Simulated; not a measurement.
## Pt(110) / 1 layer Rh(110) / Pt(110): resistance against film thickness

How does the resistance across the layers grow with the film in Pt(110) / 1 layer Rh(110) / Pt(110)?

Method: plane-wave DFT, LDA, PAW files; ballistic transport by layer matching (Landauer), zero bias; PAW set soft_1.

## (1) Set-up

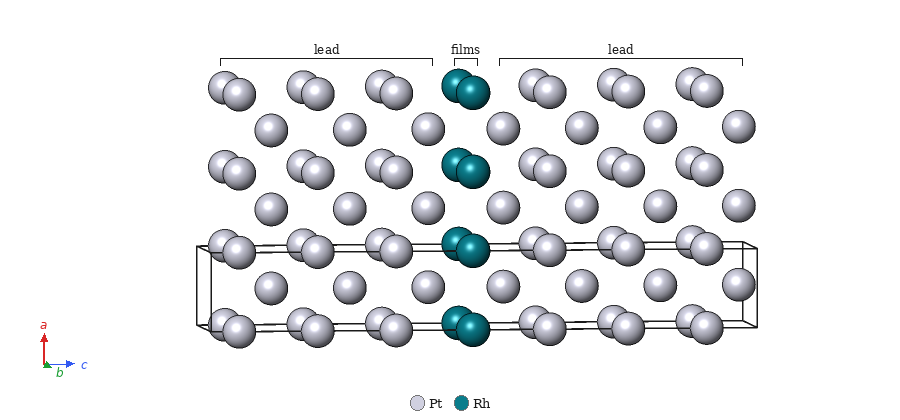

The cell as given, from the side, with the c axis across the page (platinum light grey, rhodium blue). 3×1×1 cells are drawn. Some periodic images of atoms are drawn too.

The cell holds 14 atoms: 13 Pt and 1 Rh. Its edges and angles: a = 2.773 Å, b = 3.922 Å, c = 19.290 Å, α = 90.0°, β = 90.0°, γ = 90.0°. It derives from Pt and Rh. Regions: lead, 13 atoms (13 Pt); films, 1 atom (1 Rh). The structure is stacked along c, and the current runs across the ab planes.

## (2) With 1 layer

The film is laid into the lead at the lead's in-plane lattice, and the cell closes on the lead's own image. The mesh across the current, 26×18, is finer than the density's, because channels open and close sharply across the zone. Energies from -1 to 1 eV in steps of 0.036 eV cover the slope of the Fermi function at 300 K, so the program can form a conductance.

File input.yaml:

```yaml
crystal:
  lattice:
    - [2.7731313745, 0.0, 0.0]
    - [0.0, 3.9218, 0.0]
    - [0.0, 0.0, 19.2897914044]
  atoms:
    - { symbol: Pt, position: [0.0, 0.0, 0.0359404013] }
    - { symbol: Pt, position: [0.5, 0.5, 0.1078212038] }
    - { symbol: Pt, position: [0.0, 0.0, 0.1797020064] }
    - { symbol: Pt, position: [0.5, 0.5, 0.2515828089] }
    - { symbol: Pt, position: [0.0, 0.0, 0.3234636115] }
    - { symbol: Pt, position: [0.5, 0.5, 0.395344414] }
    - { symbol: Rh, position: [0.0, 0.0, 0.4640595987] }
    - { symbol: Pt, position: [0.5, 0.5, 0.5327747834] }
    - { symbol: Pt, position: [0.0, 0.0, 0.604655586] }
    - { symbol: Pt, position: [0.5, 0.5, 0.6765363885] }
    - { symbol: Pt, position: [0.0, 0.0, 0.7484171911] }
    - { symbol: Pt, position: [0.5, 0.5, 0.8202979936] }
    - { symbol: Pt, position: [0.0, 0.0, 0.8921787962] }
    - { symbol: Pt, position: [0.5, 0.5, 0.9640595987] }
kpoints:
  mp_grid: { grid: [13, 10, 2] }
hamiltonian:
  xc: lda
  pseudopotentials: { kind: paw, paw: { folder: soft_1 }, xc_functional: pbe }
scf:
  occupations: { method: fermi_dirac, width: 0.1 }
output:
  transmission: { leads: [[0, 1]], kmesh: [26, 18], e_range: [-1.0, 1.0], de: 0.036 }
  write_potential: true
  write_density: true
  volumetric_format: npy
  elf: true
```

Run with:

```console
dft run input.yaml --threads 4 --pin off --max-ram 8192MiB --backend cpu --events-out ev --progress --plain --runs-dir out
```

Numbers of over 12 decimals in the logs are rounded to 6 here.

The program printed:

```text
Engine: dft, x86_64-unknown-linux-gnu
Pseudopotentials: kind: paw
Pseudopotential: Pt, paw, valence charge 18, recommended cutoff 420 eV (normal), soft_1/Pt.paw
Pseudopotential: Rh, paw, valence charge 17, recommended cutoff 420 eV (normal), soft_1/Rh.paw
Functional definition: SPW92
  exchange = slater_x
  correlation = pw_c
Crystal: 14 atoms, lattice volume = 209.789 Å³
Basis set: ecut = 420 eV, 4085 PW (Γ)
Bands: 151, of which v1, the nominal top of the filled ones, is band 126 counted from 1 (125 counted from 0)
Symmetry: 8 space group operations
Space group: Pmmm (ITA 47), of the structure as read, at distance tolerance 5.9e-5 Å
k-points: 84 of 260
Non-local potential: Pt, projectors of the file, l = 0: 3, l = 1: 2, l = 2: 2, l = 3: 1
Non-local potential: Rh, projectors of the file, l = 0: 3, l = 1: 2, l = 2: 2, l = 3: 1
PAW form: soft (Blöchl's): semilocal exchange-correlation on the pseudo side does not see the compensation charge
PAW frozen core: Pt, regenerated for the run's functional, and the local potential with it (the file was generated under x = pbe(κ = 0.804, μ = 0.219515), c = pbe(β = 0.066725))
PAW frozen core: Rh, regenerated for the run's functional, and the local potential with it (the file was generated under x = pbe(κ = 0.804, μ = 0.219515), c = pbe(β = 0.066725))
PAW one-centre angular grid: Pt, 590 points (default); XC on 64 Gauss nodes
PAW one-centre angular grid: Rh, 590 points (default); XC on 64 Gauss nodes
Initial density: superposition of atomic densities (chi_scale 0.1, normalization cell)
Initial wavefunctions: pseudopotential atomic-orbital guess
Functional: x = slater, c = lda
SCF iter   1: F=—  HF=-165487.131620 eV  |F-HF|=—  |Δ(HF+E_count)|=         —  Δρ=9.91e-2  dr2=4.77e1  ethr=3.10e-3  ⟨swp⟩=4.9  Hψ=38027  notcnv=0  defer=409
preconditioner: auto → Kerker (q_TF=auto, 2.811 Å⁻¹)  [metal: Δε(μ)=0.001 eV  Ē_g=8.567 eV  σ=0.100 eV  W_gap=0.00  n_scr=80 (ndim 8)  ℏωp=30.2 eV  f_vac=0.000  D(μ)=22.98/eV (n_scr^D=296)]
SCF iter   2: F=—  HF=-165482.240701 eV  |F-HF|=—  |Δ(HF+E_count)|=    4.89e0  Δρ=5.06e-2  dr2=1.49e1  ethr=3.10e-3  ⟨swp⟩=2.0  Hψ=20766  notcnv=0  defer=802
SCF iter   3: F=—  HF=-165480.631639 eV  |F-HF|=—  |Δ(HF+E_count)|=    1.61e0  Δρ=6.83e-3  dr2=1.82e-1  ethr=3.10e-3  ⟨swp⟩=2.1  Hψ=18638  notcnv=0  defer=802
SCF iter   4: F=—  HF=-165480.617838 eV  |F-HF|=—  |Δ(HF+E_count)|=   1.38e-2  Δρ=2.08e-3  dr2=1.68e-1  ethr=7.26e-5  ⟨swp⟩=1.0  Hψ=14617  notcnv=0  defer=802
SCF iter   5: F=—  HF=-165480.616343 eV  |F-HF|=—  |Δ(HF+E_count)|=   1.50e-3  Δρ=9.83e-4  dr2=4.31e-2  ethr=6.68e-5  ⟨swp⟩=1.0  Hψ=11838  notcnv=0  defer=802
SCF iter   6: F=—  HF=-165480.615900 eV  |F-HF|=—  |Δ(HF+E_count)|=   4.42e-4  Δρ=1.94e-4  dr2=1.44e-3  ethr=1.72e-5  ⟨swp⟩=1.0  Hψ=11838  notcnv=0  defer=802
SCF iter   7: F=—  HF=-165480.615884 eV  |F-HF|=—  |Δ(HF+E_count)|=   1.57e-5  Δρ=4.19e-5  dr2=3.85e-5  ethr=5.73e-7  ⟨swp⟩=1.0  Hψ=11838  notcnv=0  defer=802
SCF iter   8: F=—  HF=-165480.616059 eV  |F-HF|=—  |Δ(HF+E_count)|=   1.74e-4  Δρ=1.66e-5  dr2=6.13e-6  ethr=1.53e-8  ⟨swp⟩=1.0  Hψ=11841  notcnv=0  defer=802
SCF iter   9: F=-165480.616059 eV  HF=-165480.616059 eV  |F-HF|=5.39e-8  |Δ(HF+E_count)|=   6.30e-8  Δρ=3.74e-6  dr2=6.38e-8  ethr=3.98e-11  ⟨swp⟩=8.7  Hψ=38645  notcnv=0
SCF 1 converged in 9 iterations: F = -165480.616059 eV  dr2 = 6.38e-8
  greatest PAW one-centre occupation: 1.000 electrons in one spin orbital (limit 2), on the Pt atom at site 7 (counted from 0), in its partial waves of l = 0
transmission: 574 of 5740 steps passed
transmission: 1148 of 5740 steps passed
[...]
transmission: 5740 of 5740 steps passed
SCF converged after 9 iterations
Free energy (F): -165480.616059 eV
Harris-Foulkes:  -165480.616059 eV  (|F-HF|=5.39e-8)
Internal energy: -165479.842134 eV  (E = F + TS)
E sigma→0 (E₀):  -165480.229096 eV
Entropy (-TS):   -0.773925 eV (-55.280 meV/atom)
Fermi energy:    22.988884 eV
--- Per-component energies (eV) ---
  E_band       = -1852.698659
  E_kinetic    = 8300.323998
  E_local      = -20085.870773  (includes V_loc(G=0)·N_el)
  E_nonlocal   = 3047.551203
  E_hartree    = 7583.148339
  E_xc         = -3206.118219
  E_vxc        = -3780.042162  (∫ρ·V_xc dr)
  E_paw        = -123168.719074  (= ΣΔE_a)
  E_vpaw       = -4500.985740  (= ΣTr[D̂ρ^β])
  E_aug_tail   = 0.014841  (compensation charges beyond the density's cutoff)
  E_ewald      = -37956.825735
  E_core_change = 6.653287  (= ΣΔE_core)
  E_smearing   = -0.773925  (= −TS)
  E_closure    = 0.000000  (closes the sum)
  Σ components = -165480.616059   (vs F -165480.616059, Δ=0.00e0)
--- Band table (eV; the first three rows and the last of 84) ---
  k-point 0: bands = [... 122 lower, 22.4397, 22.5493, 22.5970, 22.6992, 23.0598, 23.2413, 23.3225, 23.5024, ... 21 higher]
  k-point 1: bands = [... 122 lower, 22.6514, 22.6825, 22.8410, 22.8531, 22.8909, 22.9501, 22.9630, 23.0550, ... 21 higher]
  k-point 2: bands = [... 122 lower, 22.2757, 22.3572, 22.7680, 22.8372, 23.0130, 23.2773, 23.2829, 23.3265, ... 21 higher]
  k-point 83: bands = [... 122 lower, 22.9357, 23.1222, 23.4353, 23.5330, 24.0294, 24.0468, 24.0485, 24.0817, ... 21 higher]
--- Transmission ---
  basis      : 93 plane waves across, 41 finite elements along
  points     : 140, standing for a mesh of 26 x 18
  filling    : by the input's occupations and mesh, since the crystals that have channels conduct as metals do. If one of these is a semiconductor, that mesh has misplaced its level
  energies   : 56 from -1.000000 to 0.980000 eV about the Fermi level, 0.036000 eV apart; the leads are filled to 0.000000 eV, and channels, transmission and decay are at 0.008000 eV
  crystal 0  : Pt2, at the sites [0, 1], period 2.7731 Å, over 18.03 Å; its Hamiltonian steps by up to 5.0 meV
    offset         : up to 0.0000 Å between an atom of the period and one for which it stands
    filled         : 4.2 meV over the level at which it is neutral
    channels       : 3.034188e0 a spin
    conductance    : 2.1430e15 S/m² at 300 K; may be off by some 0.0 % by where its bands' edges are placed, 4.0 % from the k-mesh, 0.5 % from the distance to neutral
    slowest decay  : 0.0259 /Å at (0.3462, 0.5000)
  junction   : crystal 0 to crystal 0, -0.00 to 16.52 Å
    transmission   : 2.417777e0 a spin
    conductance    : 1.7241e15 S/m² at 300 K (1.7633e15 on every other point, 1.7160e15 on every other energy)
    error estimate : 0.5 % from the energy spacing and 2.1 % from band edges of the leads and from resonances (wavevectors taken as independent; lower de), 3.7 % from the k-mesh, 11.3 % from the steps of its leads' Hamiltonians or their offsets (lay more layers), 0.6 % from the distance to neutral
    resistance     : 1.1356e-4 Ω µm² beyond half of each lead's own
```

Wall time 4.3 min (4 threads of AMD EPYC 9B45 (Zen 5), shared host); peak memory 2.1 GiB.

Reading the cycles: dr2 is the Hartree energy of the density residual (eV), the measure of convergence; HF is the Harris–Foulkes estimate of the energy, which meets the free energy F at convergence.

This step gave:

| Item | Value |
| --- | --- |
| free energy | -165480.6161 eV |
| energy at zero smearing | -165480.2291 eV |
| Fermi energy | 22.99 eV |
| cell area | 10.88 Å² |
| step of the lead's potential | 5 meV |
| ballistic conductance of the lead | 2.14e15 S/m² |
| estimated errors of the lead's conductance | 0, 4, 0.5 % (band edges, k-mesh, distance from neutral) |
| lead conductance per cell | 3.008 G₀ |
| conductance of the junction | 1.72e15 S/m² |
| junction conductance per cell | 2.420 G₀ |
| estimated errors of the junction's conductance | 0.5, 2.1, 3.7, 11.3, 0.6 % (energy step, band edges, k-mesh, leads' steps, distance from neutral) |
| area resistance that the stack adds (contact term taken off, spin by spin) | 0.1136 fΩ m² |

Per spin. The transmission, zone mean by energy, zero at the Fermi level:

| energy (eV) | transmission, zone mean |
| --- | --- |
| -1.000 | 2.33 |
| -0.892 | 2.38 |
| -0.784 | 2.39 |
| -0.712 | 2.41 |
| -0.604 | 2.49 |
| -0.496 | 2.54 |
| -0.388 | 2.67 |
| -0.316 | 2.68 |
| -0.208 | 2.82 |
| -0.100 | 2.73 |
| 0.008 | 2.42 |
| 0.116 | 1.92 |
| 0.188 | 1.74 |
| 0.296 | 1.52 |
| 0.404 | 1.45 |
| 0.512 | 1.11 |
| 0.584 | 1.13 |
| 0.692 | 1.16 |
| 0.800 | 1.20 |
| 0.908 | 1.22 |

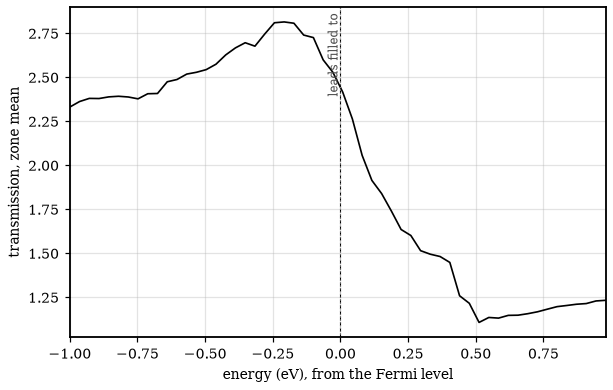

Transmission, zone mean against energy.

Per spin. Open channels, zone mean, lead against energy, zero at the Fermi level:

| energy (eV) | open channels, zone mean, lead |
| --- | --- |
| -1.000 | 2.72 |
| -0.892 | 2.76 |
| -0.784 | 2.78 |
| -0.712 | 2.76 |
| -0.604 | 2.88 |
| -0.496 | 2.91 |
| -0.388 | 3.11 |
| -0.316 | 3.11 |
| -0.208 | 3.41 |
| -0.100 | 3.35 |
| 0.008 | 3.03 |
| 0.116 | 2.28 |
| 0.188 | 2.03 |
| 0.296 | 1.74 |
| 0.404 | 1.63 |
| 0.512 | 1.15 |
| 0.584 | 1.16 |
| 0.692 | 1.19 |
| 0.800 | 1.22 |
| 0.908 | 1.23 |

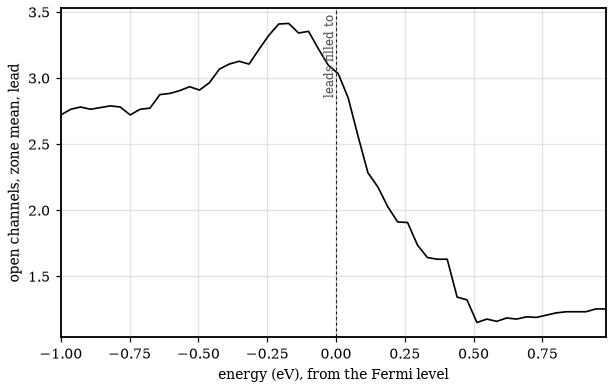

Open channels, zone mean, lead, plotted against energy.

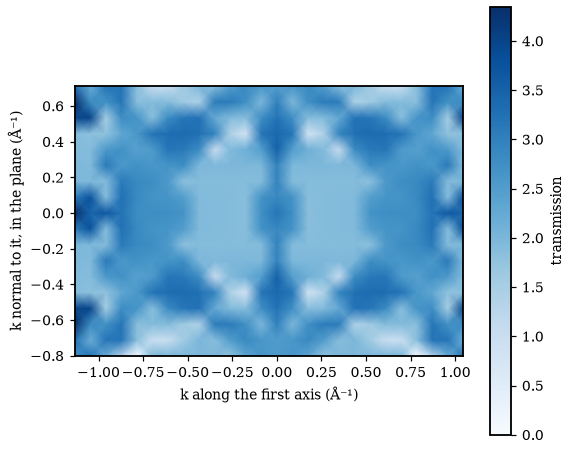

Transmission over k1 and k2. At 0.0080 eV from the Fermi level.

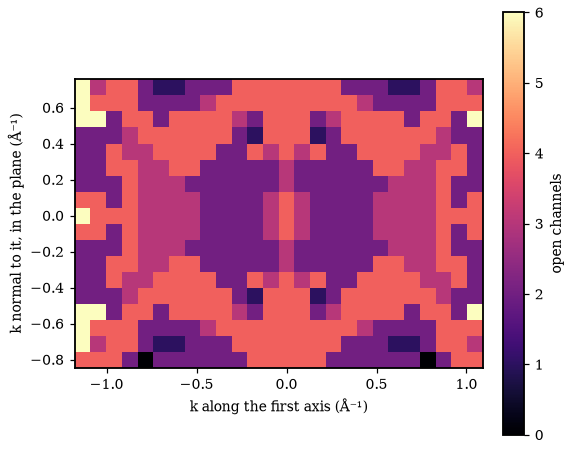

Open channels over k1 and k2. At 0.0080 eV from the Fermi level.

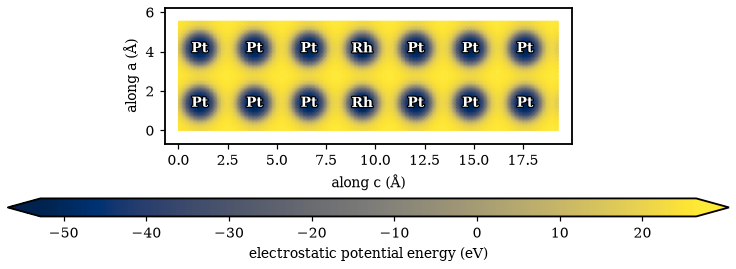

Electrostatic potential energy in the ca plane at fractional y = 0.000, with atoms of Pt and Rh within 0.2 Å of it. With pseudopotentials it is smooth inside the atoms' cores, unlike the true potential. The map starts off the cell's origin, so that atoms lie inside it.

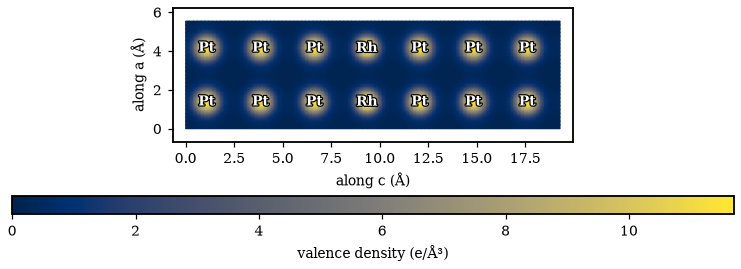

Valence density in the ca plane at fractional y = 0.000, with atoms of Pt and Rh within 0.2 Å of it. It is the smooth field of the valence electrons, not physical close to the nuclei. The map starts off the cell's origin, so that atoms lie inside it.

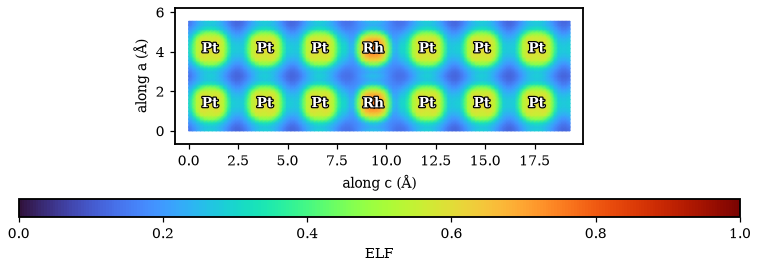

ELF in the ca plane at fractional y = 0.000, with atoms of Pt and Rh within 0.2 Å of it. It is the smooth field of the valence electrons, not physical close to the nuclei. The map starts off the cell's origin, so that atoms lie inside it.

The lead's potential steps by 5 meV from period to period, small in itself. The program estimates the junction's conductance to 3.7 % from the k-mesh, 0.6 % from the leads' distance from neutral and 11 % from their steps.

By hand: 1/G − 1/G_lead = 1/1.724 − 1/2.143 = 0.113 fΩ m² with G in 10¹⁵ S/m².

## (3) With 3 layers, film layers 3

The stack now holds 3 film layers; the k-mesh follows the cell, and the energies span -0.27 to 0.27 eV.

System of this step: Pt(110) / 3 layers Rh(110) / Pt(110). The cell holds 16 atoms: 13 Pt and 3 Rh. Its edges and angles: a = 2.773 Å, b = 3.922 Å, c = 21.819 Å, α = 90.0°, β = 90.0°, γ = 90.0°. It derives from Pt and Rh. Regions: lead, 13 atoms (13 Pt); films, 3 atoms (3 Rh). The structure is stacked along c, and the current runs across the ab planes.

File input.yaml:

```yaml
crystal:
  lattice:
    - [2.7731313745, 0.0, 0.0]
    - [0.0, 3.9218, 0.0]
    - [0.0, 0.0, 21.8186663453]
  atoms:
    - { symbol: Pt, position: [0.0, 0.0, 0.031774758] }
    - { symbol: Pt, position: [0.5, 0.5, 0.0953242741] }
    - { symbol: Pt, position: [0.0, 0.0, 0.1588737901] }
    - { symbol: Pt, position: [0.5, 0.5, 0.2224233062] }
    - { symbol: Pt, position: [0.0, 0.0, 0.2859728223] }
    - { symbol: Pt, position: [0.5, 0.5, 0.3495223383] }
    - { symbol: Rh, position: [0.0, 0.0, 0.4102731449] }
    - { symbol: Rh, position: [0.5, 0.5, 0.468225242] }
    - { symbol: Rh, position: [0.0, 0.0, 0.5261773391] }
    - { symbol: Pt, position: [0.5, 0.5, 0.5869281456] }
    - { symbol: Pt, position: [0.0, 0.0, 0.6504776617] }
    - { symbol: Pt, position: [0.5, 0.5, 0.7140271777] }
    - { symbol: Pt, position: [0.0, 0.0, 0.7775766938] }
    - { symbol: Pt, position: [0.5, 0.5, 0.8411262099] }
    - { symbol: Pt, position: [0.0, 0.0, 0.9046757259] }
    - { symbol: Pt, position: [0.5, 0.5, 0.968225242] }
kpoints:
  mp_grid: { grid: [13, 10, 2] }
hamiltonian:
  xc: lda
  pseudopotentials: { kind: paw, paw: { folder: soft_1 }, xc_functional: pbe }
scf:
  occupations: { method: fermi_dirac, width: 0.1 }
output:
  transmission:
    leads: [[0, 1]]
    kmesh: [26, 18]
    e_range: [-0.27, 0.27]
    de: 0.036
  write_potential: true
  write_density: true
  volumetric_format: npy
```

The program printed:

```text
[...]
Crystal: 16 atoms, lattice volume = 237.293 Å³
Basis set: ecut = 420 eV, 4633 PW (Γ)
Bands: 171, of which v1, the nominal top of the filled ones, is band 143 counted from 1 (142 counted from 0)
Symmetry: 8 space group operations
[...]
k-points: 84 of 260
[...]
--- Transmission ---
  basis      : 93 plane waves across, 42 finite elements along
  points     : 140, standing for a mesh of 26 x 18
[...]
filled         : 2.9 meV over the level at which it is neutral
    channels       : 3.017094e0 a spin
[...]
slowest decay  : 0.0258 /Å at (0.3462, 0.5000)
  junction   : crystal 0 to crystal 0, 0.00 to 19.05 Å
    transmission   : 1.884566e0 a spin
[...]
resistance     : 2.5678e-4 Ω µm² beyond half of each lead's own
[key lines of the parts left out:]
SCF converged after 10 iterations
Free energy (F): -178037.903546 eV
Fermi energy:    22.890319 eV
```

Elapsed: 2.7 min, on 4 threads; peak memory 2.6 GiB.

This step gave:

| Property | Result |
| --- | --- |
| free energy | -178037.9035 eV |
| energy at zero smearing | -178037.4751 eV |
| Fermi energy | 22.89 eV |
| step of the lead's potential | 5.1 meV |
| ballistic conductance of the lead | 2.15e15 S/m² |
| estimated errors of the lead's conductance | 0, 4, 0.3 % (band edges, k-mesh, distance from neutral) |
| lead conductance per cell | 3.015 G₀ |
| conductance of the junction | 1.39e15 S/m² |
| junction conductance per cell | 1.944 G₀ |
| estimated errors of the junction's conductance | 0.1, 0.4, 3.7, 3.1, 0.4 % (energy step, band edges, k-mesh, leads' steps, distance from neutral) |
| area resistance that the stack adds (contact term taken off, spin by spin) | 0.2568 fΩ m² |

Per spin. Transmission, zone mean against energy, zero at the Fermi level:

| energy (eV) | transmission, zone mean |
| --- | --- |
| -0.270 | 2.27 |
| -0.234 | 2.30 |
| -0.198 | 2.31 |
| -0.162 | 2.31 |
| -0.126 | 2.25 |
| -0.090 | 2.19 |
| -0.054 | 2.10 |
| -0.018 | 2.01 |
| 0.018 | 1.88 |
| 0.054 | 1.80 |
| 0.090 | 1.67 |
| 0.126 | 1.58 |
| 0.162 | 1.51 |
| 0.198 | 1.47 |
| 0.234 | 1.43 |
| 0.270 | 1.29 |

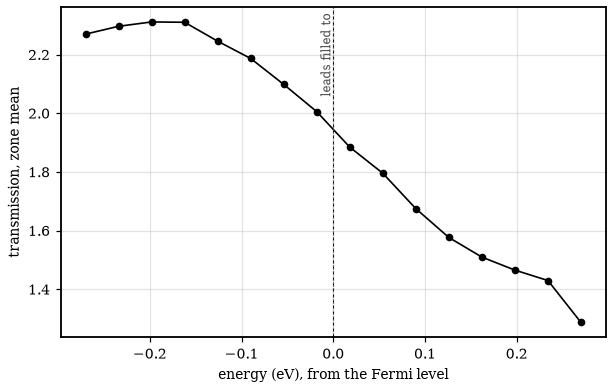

Transmission, zone mean, plotted against energy.

The conductance of the junction is 1.4e15 S/m², 20 % under the 1.7e15 S/m² of the last finished run.

(Part 1 of 2 ends here.)

[Logs are printed without paths, hosts, clocks, repeated set-up lines and the standing remarks that a program may print on its own settings, such as how far it seeks lower states.]

[Hosts, paths, dates, database ids (printed as entryN), source tags and the programs' standing remarks are cut or masked in the printed files.]
